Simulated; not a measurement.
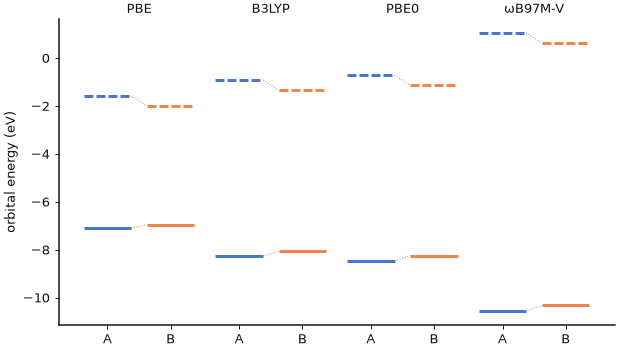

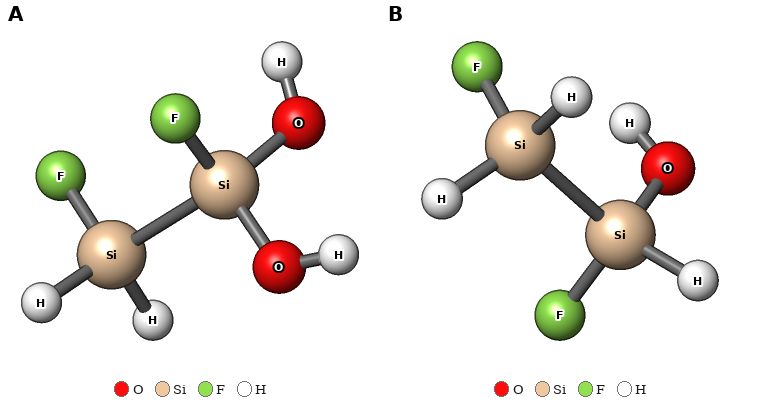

One change: A, Si₂H₄O₂F₂ (SMILES O[Si](O)(F)[SiH2]F), becomes B, Si₂H₄OF₂ (SMILES O[Si@H](F)[SiH2]F). OH on Si is replaced by H. HOMO (solid) and LUMO (dashed) computed in def2-TZVPP at PBE0-D4/def2-TZVP geometries, both minima by their frequencies, gas phase. Empty levels above zero depend strongly on the basis.

**What does the change do to HOMO and LUMO?**

PBE: the HOMO rises by 0.16 eV, the LUMO falls by 0.40 eV, and the separation goes from 5.53 to 4.96 eV. B3LYP: the HOMO rises by 0.20 eV, the LUMO falls by 0.42 eV, and the separation goes from 7.35 to 6.73 eV. PBE0: the HOMO rises by 0.21 eV, the LUMO falls by 0.42 eV, and the separation goes from 7.74 to 7.11 eV. ωB97M-V: the HOMO rises by 0.23 eV, the LUMO falls by 0.43 eV, and the separation goes from 11.62 to 10.95 eV.

**Do the functionals agree on the effect?**

They agree on the direction for both levels; the HOMO shift lies between 0.16 and 0.23 eV and the LUMO shift between −0.43 and −0.40 eV, while the separations themselves differ by up to 6.1 eV between functionals.

Known limits of this run: one conformer of each flexible molecule.
